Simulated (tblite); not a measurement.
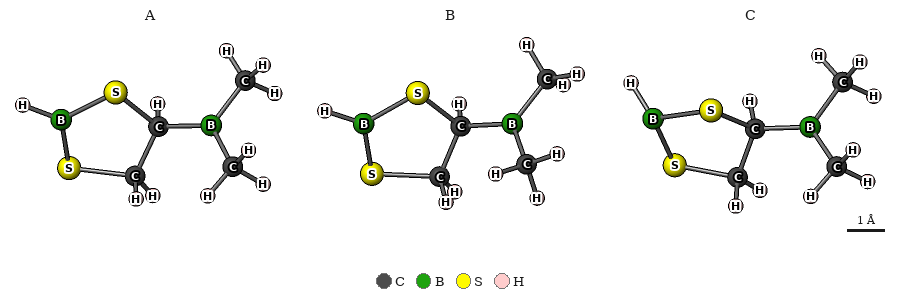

3 geometries from one relaxation of C4H10B2S2, in shuffled order. The picture is a ball-and-stick view, seen at a tilt.

All numbers below come from tblite 0.8.0, GFN2-xTB geometry optimisation, gas phase. 

**Order the frames from highest to lowest energy.**

C, A, B. They are steps 0, 29, 116, at +127.9 kJ/mol, +5.95 kJ/mol relative to the last. After 116 geometry steps the energy has fallen by 127.9 kJ/mol. The largest move after the best rigid fit is that of an H atom, 1.05 Å. By element the largest moves are H 1.05 Å, S 0.71 Å, C 0.40 Å, B 0.31 Å. Near-neighbour distances that change, for instance: B–S 1.900 → 1.771 Å, C–S 1.831 → 1.877 Å, C–H 1.127 → 1.086 Å, B–H 1.196 → 1.162 Å. Among the angles between lasting bonds that change: S–B–S 101.1° → 116.4°, B–C–S 113.9° → 103.6°, H–C–H 113.1° → 105.7°. Groups turn about B–C by about 45°, B–C by about 40°, C–S by about 25°. The run took 0.89 s on 1 thread of Arm Neoverse V1, with other jobs on the host.
